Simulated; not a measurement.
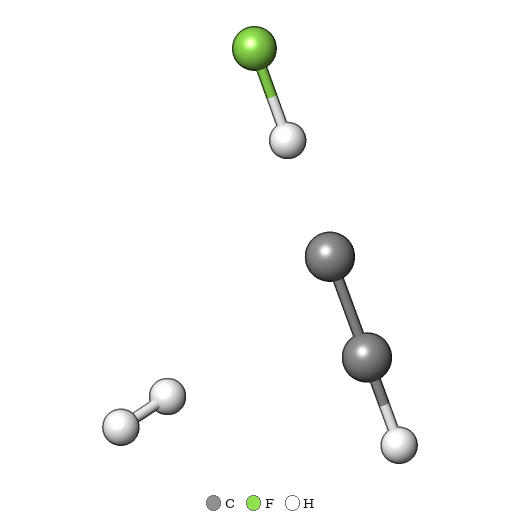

Ball-and-stick drawing of a structure.

The species has charge −1 and is a spin singlet. Computed geometry: PBE0-D4/def2-TZVPD optimisation. No frequency run is at hand to confirm it as a minimum.

> What is the molecular formula?

C2H4F(-), 7 atoms: 2 carbon, 4 hydrogen and 1 fluorine. Judged by distances it falls into 3 fragments: C2H, HF, H2.

> Which point group does it belong to?

Cs.

> How many sets of symmetry-equivalent atoms are there?

7: 1 C, 1 C, 1 F, 1 H, 1 H, 1 H, 1 H.

Time and hardware: the PBE0-D4/def2-TZVPD run behind this (7 atoms in its input) took 35 s on 2 threads of Arm Neoverse V1. The host was shared, so the time is rough. The program was a development build.
